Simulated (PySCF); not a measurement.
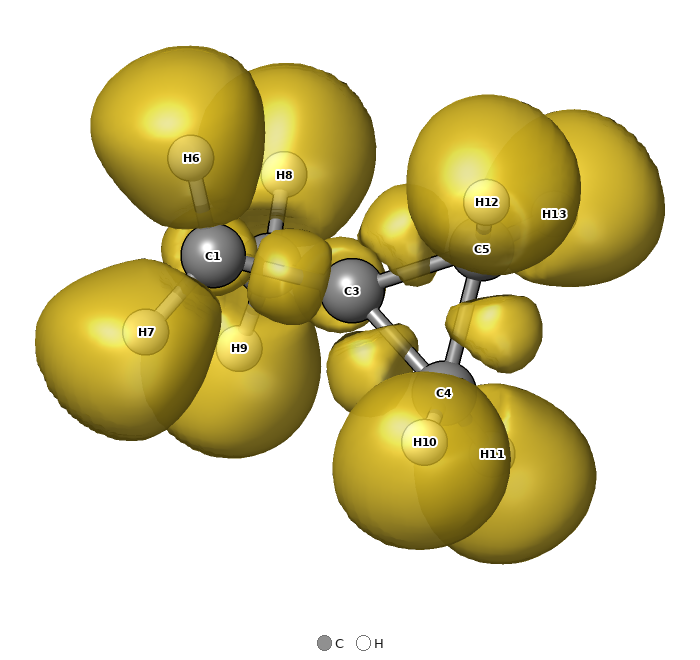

Figure. C5H8 (Spiropentane). Isosurface of the electron localisation function at 0.75 (yellow), seen at a tilt. Core shells and regions of very low density are left out.

Geometry: PBE0-D3(BJ)/def2-TZVP.

Method: PBE0/aug-cc-pVTZ, SCF density, gas phase (PySCF).

```yaml
atoms:
  - { symbol: C, position_ang: [1.3979, -0.4652, 0.0362] }
  - { symbol: C, position_ang: [0.9052, 0.4486, -1.0722] }
  - { symbol: C, position_ang: [0.0006, -0.0013, -0.0013] }
  - { symbol: C, position_ang: [-0.9611, 0.6124, 0.9310] }
  - { symbol: C, position_ang: [-1.3409, -0.6000, 0.1006] }
  - { symbol: H, position_ang: [1.6055, -1.4978, -0.2210] }
  - { symbol: H, position_ang: [2.0638, -0.0395, 0.7782] }
  - { symbol: H, position_ang: [0.7896, 0.0193, -2.0609] }
  - { symbol: H, position_ang: [1.2456, 1.4779, -1.0616] }
  - { symbol: H, position_ang: [-0.8133, 0.4661, 1.9949] }
  - { symbol: H, position_ang: [-1.4039, 1.5646, 0.6611] }
  - { symbol: H, position_ang: [-1.4453, -1.5472, 0.6178] }
  - { symbol: H, position_ang: [-2.0376, -0.4514, -0.7168] }
```

Where are the electrons localised?

The surface consists of six regions between bonded C–C atoms (shared pairs) and eight regions around hydrogen nuclei.

Values along some short contacts:
C–C (1.47 Å): the ELF peaks at about 0.90 between the atoms (a covalent bond). C–H (1.08 Å): the ELF climbs to about 1 towards the hydrogen, as it does in any bond to H (an ordinary covalent bond to hydrogen).

Time and hardware: the TDDFT PBE0/aug-cc-pVTZ run behind this (13 atoms in its input) took 2 min (wall time) on 2 threads of Intel Xeon at 2.5 GHz, with a peak memory of 1.9 GiB. The host was shared, so the time is rough.
